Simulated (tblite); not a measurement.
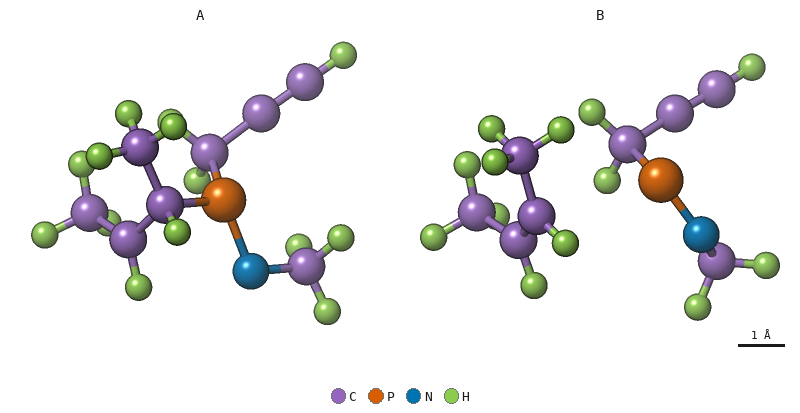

Two geometries of C$_{8}$H$_{14}$NP, drawn at one scale. One is the start of a relaxation, the other its converged end. A ball-and-stick model, seen at a tilt.

Method: GFN2-xTB geometry optimisation, gas phase (tblite). 

Which of the two is the end point?

Answer. Structure B is the relaxed one. Over 155 geometry steps the energy falls by 199.3 kJ/mol. The N atom moves most after the best rigid fit: 1.43 Å. Largest moves by element: N 1.43 Å, H 1.01 Å, P 0.99 Å, C 0.69 Å. Among the contacts that change: C–P 1.717 → 2.983 Å, C–P 2.271 → 3.401 Å, C–P 2.764 → 3.475 Å, N–P 1.738 → 1.540 Å. Bonds break: C–P (1.72 → 2.98 Å). Among the angles between lasting bonds that change: P–N–C 111.7° → 133.1°, C–C–H 104.0° → 114.0°, C–C–C 119.2° → 127.7°. Among other motions, groups turn about C–N by about 75°, N–P by about 60°, C–P by about 20°.
